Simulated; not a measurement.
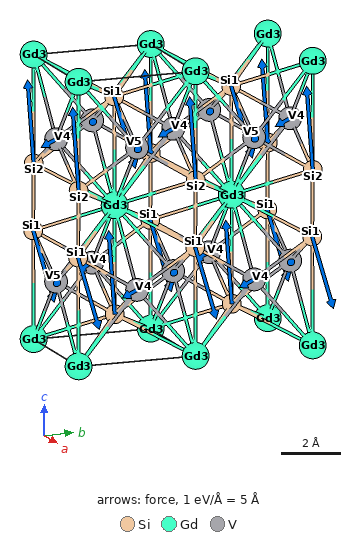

Starting geometry of crystalline GdV₂Si₂ (a generated structure, set up in I4/mmm) with the computed forces as blue arrows. A ball-and-stick model of the conventional cell (2 times the calculation's cell), repeated 1 × 2 × 1 with one cell outlined, seen slightly off an axis. Lengths and directions refer to the drawn axes.

The start is a swapped structure.

Computed with an electronic-structure code, DFT, PAW plane waves, r2SCAN. (plane-wave cutoff 500 eV; k-point mesh 6 × 6 × 6; occupations gaussian; smearing width 0.0204 eV; collinear spin; atoms relaxed in a fixed cell; force threshold 0.03 eV/Å; at most 40 steps)

> What follows when this structure is relaxed?

It isn't relaxed: the largest force vector, on Si2, is 0.59 eV/Å. The atoms end up moving mostly along the starting forces (cosine between the two patterns 0.88). Si1 moves most: 0.043 Å along [0 1 −1]. Largest moves by element: Si 0.043 Å, Gd 0.026 Å, V 0.009 Å. The cell doesn't change. Near-neighbour distances that change, for instance: Si1–Si2 2.339 → 2.409 Å, Si1–Gd3 3.813 → 3.747 Å, Si1–Gd3 (another image) 3.224 → 3.264 Å, Si1–V4 2.523 → 2.491 Å. The space group (tolerance 0.01 Å) goes from P1 (No. 1) to I4mm (No. 107). After 7 accepted moves (9 points after the start) the energy has fallen by 20.6 meV per cell of the calculation. The largest force component goes from 0.59 to 0.0015 eV/Å. The line search rejected the trial steps at points 4, 7 of the run. The forces were under the threshold at step 3, but the run went on from there. The program noted that the start was displaced slightly to test its symmetry.

The run behind this (5 atoms in its input) took 21 min of wall time on 2 threads of Arm Neoverse V2, with a peak memory of 1.4 GiB. Command: `dft run input.yaml --threads 2 --pin off --max-ram 4096MiB --backend cpu --events-out ev --progress --plain --runs-dir out`. The host was shared with other jobs. The program was a development build.
